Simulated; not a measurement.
# A thicker film of SrZrO3 (001), SrO faces from four thinner ones

In a field along its normal an insulating film takes a dipole p. Written as a length, p/(ε₀AE), it should grow by 1 − 1/ε for each ångström added.

Set-up. Plane waves with PAW datasets (the program's set soft_2), PBEsol; perovskite films relaxed at a bulk in-plane lattice constant near the measured one, then held in weak fields of both signs with a dipole correction (A is the cell's area, E the outer field).

```tsv
run	distance between the outer atoms (Å)	p/(ε₀AE) (Å)
2 units	8.305	8.646
3 units	12.449	11.846
4 units	16.595	15.084
5 units	20.738	18.328
6 units	24.882	?
```

Q: Estimate the withheld value from the rows shown.

A least-squares line through the 4 rows shown has slope 0.7790 and intercept 2.1636; no row lies more than 0.015 Å off it. That slope means ε = 1/(1 − 0.7790) = 4.52. At 24.882 it gives 0.7790 × 24.882 + 2.1636 = 21.547 Å, beyond the rows fitted. Rounding and scatter of the rows alone allow about ±0.026 Å there.

The run itself gives 21.576 Å: a miss of +0.029 Å, or 0.1 % of the value. The length is met to within 1 %, though ε is more sensitive than the length: the two thickest films give ε = 4.62.

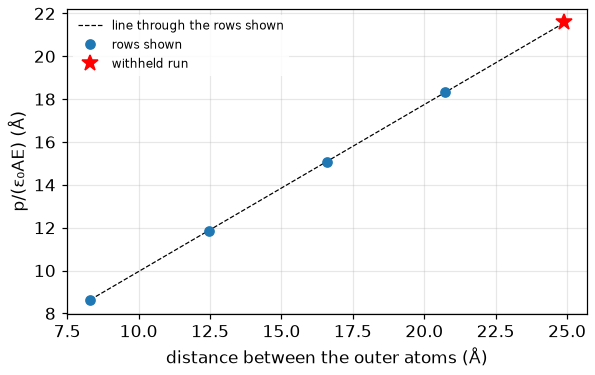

The fit and the withheld run.

**Limits.** This is the electronic response alone. A unit is one step of the cut along the normal (a plane, a pair of planes or a cell), and the layers relax along it, away from their bulk spacing where the functional's lattice constant differs from the one held.

Measured cost of this study's runs, whether or not they are used above (PBEsol, k-mesh 6×6×1, cutoff 420 eV), all on 4 threads of Arm Neoverse V1, shared host:

| run | formula | atoms | runs | wall time |
| --- | --- | --- | --- | --- |
| relaxation of atoms | Sr3Zr2O7 | 12 | 3 | 37 to 39 s each |
| SCF | Sr3Zr2O7 | 12 | 3 | 10 to 13 s each |
| relaxation of atoms | Sr4Zr3O10 | 17 | 1 | 83 s |
| SCF | Sr4Zr3O10 | 17 | 3 | 20 to 24 s each |
| relaxation of atoms | Sr5Zr4O13 | 22 | 3 | 2.3 to 2.6 min each |
| SCF | Sr5Zr4O13 | 22 | 3 | 33 to 40 s each |
| relaxation of atoms | Sr6Zr5O16 | 27 | 3 | 3.4 min each |
| SCF | Sr6Zr5O16 | 27 | 3 | 50 to 62 s each |
| relaxation of atoms | Sr7Zr6O19 | 32 | 1 | 4.4 min |
| SCF and DOS | Sr7Zr6O19 | 32 | 1 | 68 s |
| SCF | Sr7Zr6O19 | 32 | 2 | 79 to 80 s each |

[Logs are printed without paths, hosts, clocks, repeated set-up lines and the standing remarks that a program may print on its own settings, such as how far it seeks lower states.]
